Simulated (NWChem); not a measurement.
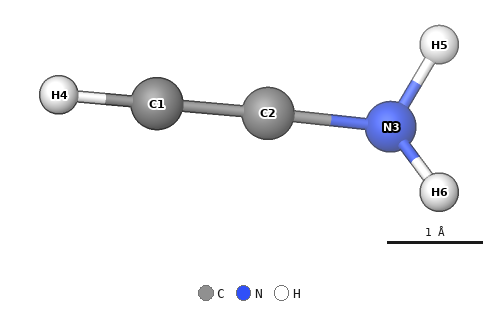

**Figure 1.** The structure (ball-and-stick view, seen at a tilt; atoms are numbered from 1 in the order of the input). Bond lengths as drawn: C–C 1.20 Å, C–H 1.06 Å, C–N 1.34 Å and H–N 1.01 Å.

# C2H3N: single-point calculation

- system: C2H3N
- method: TPSS/6-31+G*, RKS, dispersion D3(0) (NWChem 7.3.0)

### The program's output
```
Northwest Computational Chemistry Package (NWChem) 7.3.0
             --------------------------------------------------------

           Job information
           ---------------

    nwchem branch   = 7.3.0
    use scalapack   = T
    input           = c2h3n.nw
    prefix          = c2h3n.
    data base       = ./c2h3n.db
    status          = startup
    nproc           =        1

           Memory information
           ------------------

    heap     =     72089594 doubles =      550.0 Mbytes
    stack    =     72089599 doubles =      550.0 Mbytes
    global   =    144179200 doubles =     1100.0 Mbytes (distinct from heap & stack)
    total    =    288358393 doubles =     2200.0 Mbytes
    verify   = yes
    hardfail = no

           Directory information
           ---------------------

  0 permanent = .
  0 scratch   = .

                                NWChem Input Module
                                -------------------

                                       C2H3N
                                       -----

 Scaling coordinates for geometry "geometry" by  1.889725989
 (inverse scale =  0.529177249)

                             Geometry "geometry" -> ""
                             -------------------------

 Output coordinates in angstroms (scale by  1.889725989 to convert to a.u.)

  No.       Tag          Charge          X              Y              Z
 ---- ---------------- ---------- -------------- -------------- --------------
    1 C                    6.0000    -2.39953000     0.50283000     4.15734000
    2 C                    6.0000    -3.53640000     0.13427000     4.28434000
    3 N                    7.0000    -4.78665000    -0.34026000     4.41510000
    4 H                    1.0000    -1.39578000     0.83311000     4.04600000
    5 H                    1.0000    -5.18054000    -0.25453000     5.33997000
    6 H                    1.0000    -5.43158000    -0.04568000     3.69732000

      Atomic Mass
      -----------

      C                 12.000000
      N                 14.003070
      H                  1.007825

 Effective nuclear repulsion energy (a.u.)      59.6833864064

            Nuclear Dipole moment (a.u.)
            ----------------------------
        X                 Y               Z
 ---------------- ---------------- ----------------
  -153.3135261453     3.7297143891   178.8419101140

            XYZ format geometry
            -------------------
     6
 geometry
 C                    -2.39953000     0.50283000     4.15734000
 C                    -3.53640000     0.13427000     4.28434000
 N                    -4.78665000    -0.34026000     4.41510000
 H                    -1.39578000     0.83311000     4.04600000
 H                    -5.18054000    -0.25453000     5.33997000
 H                    -5.43158000    -0.04568000     3.69732000

 ==============================================================================
                                internuclear distances
 ------------------------------------------------------------------------------
       center one      |      center two      | atomic units |  angstroms
 ------------------------------------------------------------------------------
    2 C                |   1 C                |     2.27116  |     1.20185
    3 N                |   2 C                |     2.53913  |     1.34365
    4 H                |   1 C                |     2.00791  |     1.06254
    5 H                |   3 N                |     1.90655  |     1.00890
    6 H                |   3 N                |     1.90658  |     1.00892
 ------------------------------------------------------------------------------
                         number of included internuclear distances:          5
 ==============================================================================

 ==============================================================================
                                 internuclear angles
 ------------------------------------------------------------------------------
        center 1       |       center 2       |       center 3       |  degrees
 ------------------------------------------------------------------------------
    2 C                |   1 C                |   4 H                |   179.74
    1 C                |   2 C                |   3 N                |   177.15
    2 C                |   3 N                |   5 H                |   114.99
    2 C                |   3 N                |   6 H                |   114.99
    5 H                |   3 N                |   6 H                |   112.20
 ------------------------------------------------------------------------------
                            number of included internuclear angles:          5
 ==============================================================================

 Summary of "ao basis" -> "" (spherical)
 ------------------------------------------------------------------------------
       Tag                 Description            Shells   Functions and Types
 ---------------- ------------------------------  ------  ---------------------
 *                          6-31+G*                   on all atoms

                                 NWChem DFT Module
                                 -----------------

                                       C2H3N

                      Basis "ao basis" -> "ao basis" (spherical)
                      -----
  [basis functions not shown]

 Summary of "ao basis" -> "ao basis" (spherical)
 ------------------------------------------------------------------------------
       Tag                 Description            Shells   Functions and Types
 ---------------- ------------------------------  ------  ---------------------
 C                          6-31+G*                  8       18   4s3p1d
 N                          6-31+G*                  8       18   4s3p1d
 H                          6-31+G*                  2        2   2s

  Caching 1-el integrals
   Time after variat. SCF:      0.2

     ---------------------------------------------
      Total Density - Mulliken Population Analysis
     ---------------------------------------------

    Atom       Charge   Shell Charges
 -----------   ------   -------------------------------------------------------
    1 C    6     6.42   2.00  0.75  2.05  0.65  1.13 -0.24  0.06  0.03
    2 C    6     5.93   2.00  0.72  1.81  0.44  0.52  0.28  0.10  0.06
    3 N    7     7.96   2.00  0.79  2.54  0.90  1.69 -0.04  0.05  0.03
    4 H    1     0.66   0.42  0.24
    5 H    1     0.52   0.41  0.11
    6 H    1     0.52   0.41  0.11
   Time prior to 1st pass:      0.2

           Memory utilization after 1st SCF pass:
           Heap Space remaining (MW):       37.50            37499930
          Stack Space remaining (MW):       72.09            72089116

   convergence    iter        energy       DeltaE   RMS-Dens  Diis-err    time
 ---------------- ----- ----------------- --------- --------- ---------  ------
 d= 0,ls=0.0,diis     1   -132.6629287979 -1.92D+02  5.67D-02  3.09D-01     1.0
 d= 0,ls=0.0,diis     2   -132.6497896539  1.31D-02  2.06D-02  3.97D-01     1.7
 d= 0,ls=0.0,diis     3   -132.6681913447 -1.84D-02  1.09D-02  2.65D-01     2.4
 d= 0,ls=0.0,diis     4   -132.7034622495 -3.53D-02  3.32D-03  3.67D-03     3.1
 d= 0,ls=0.0,diis     5   -132.7038712083 -4.09D-04  4.36D-04  4.42D-04     3.8
  Resetting Diis
 d= 0,ls=0.0,diis     6   -132.7039185119 -4.73D-05  8.09D-05  4.09D-05     4.5
 d= 0,ls=0.0,diis     7   -132.7039229308 -4.42D-06  6.58D-05  1.91D-06     5.2
 d= 0,ls=0.0,diis     8   -132.7039226894  2.41D-07  3.30D-05  3.77D-06     5.8
 d= 0,ls=0.0,diis     9   -132.7039231902 -5.01D-07  6.95D-06  1.63D-07     6.5
 d= 0,ls=0.0,diis    10   -132.7039232061 -1.59D-08  2.50D-06  2.63D-08     7.2
 d= 0,ls=0.0,diis    11   -132.7039232095 -3.38D-09  1.48D-06  1.18D-09     7.8

         Total DFT energy =     -132.703923209455
      One electron energy =     -295.974938843198
           Coulomb energy =      122.444469365352
    Exchange-Corr. energy =      -18.856010313493
 Nuclear repulsion energy =       59.683386406367

    Dispersion correction =       -0.000829824483

 Numeric. integr. density =       21.999999964618

     Total iterative time =      7.6s

     ---------------------------------------------
      Total Density - Mulliken Population Analysis
     ---------------------------------------------

    Atom       Charge   Shell Charges
 -----------   ------   -------------------------------------------------------
    1 C    6     5.86   2.00  0.67  2.03  0.58  1.00 -0.53  0.08  0.02
    2 C    6     6.31   2.00  0.68  2.04  0.44  0.42  0.57  0.12  0.05
    3 N    7     7.86   2.00  0.76  2.56  0.97  1.53 -0.05  0.06  0.03
    4 H    1     0.75   0.52  0.23
    5 H    1     0.61   0.51  0.10
    6 H    1     0.61   0.51  0.10

     -------------------------------------------
      Total Density - Lowdin Population Analysis
     -------------------------------------------

    Atom       Charge   Shell Charges
 -----------   ------   -------------------------------------------------------
    1 C    6     6.30   1.99  0.54  1.83  0.39  1.25  0.07  0.18  0.05
    2 C    6     6.05   1.99  0.50  1.80  0.32  1.09  0.07  0.16  0.12
    3 N    7     7.51   1.99  0.66  2.37  0.48  1.59  0.09  0.26  0.07
    4 H    1     0.77   0.46  0.31
    5 H    1     0.68   0.46  0.22
    6 H    1     0.68   0.46  0.22

 Task  times  cpu:        7.8s     wall:        7.8s
 Total times  cpu:        7.8s     wall:        7.8s
```

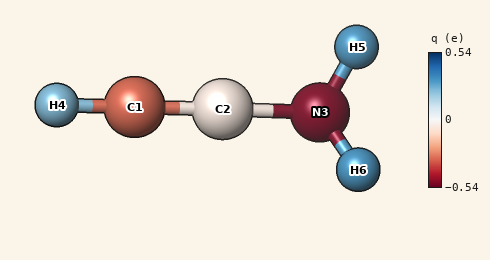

**Figure 2.** Löwdin charges, as the colour of each atom (ball-and-stick view, seen at a tilt; atoms are numbered from 1 in the order of the input). By element: C −0.30 to −0.05, N −0.51 and H +0.23 to +0.32 e.

This output came from the following input.

### The input
```
start c2h3n
title "C2H3N"
memory 2200 mb
geometry units angstroms noautosym nocenter noautoz
   C     -2.399530     0.502830     4.157340
   C     -3.536400     0.134270     4.284340
   N     -4.786650    -0.340260     4.415100
   H     -1.395780     0.833110     4.046000
   H     -5.180540    -0.254530     5.339970
   H     -5.431580    -0.045680     3.697320
end
basis spherical bse
   * library 6-31+G*
end
dft
   xc xtpss03 ctpss03
   disp vdw 3
   grid fine
   convergence energy 1e-08
   maxiter 100
   mulliken
   print low
end
task dft energy
```

Command:
```bash
nwchem c2h3n.nw > c2h3n.out
```

### Results in brief

- outcome: converged
- total energy: −132.703923 hartree
- dispersion energy: −0.000830 hartree
- hardware: 1 thread of Intel Xeon (Sapphire Rapids), 16 GiB of memory available, shared host
- wall time: 8.7 s
- peak memory: 0.11 GiB
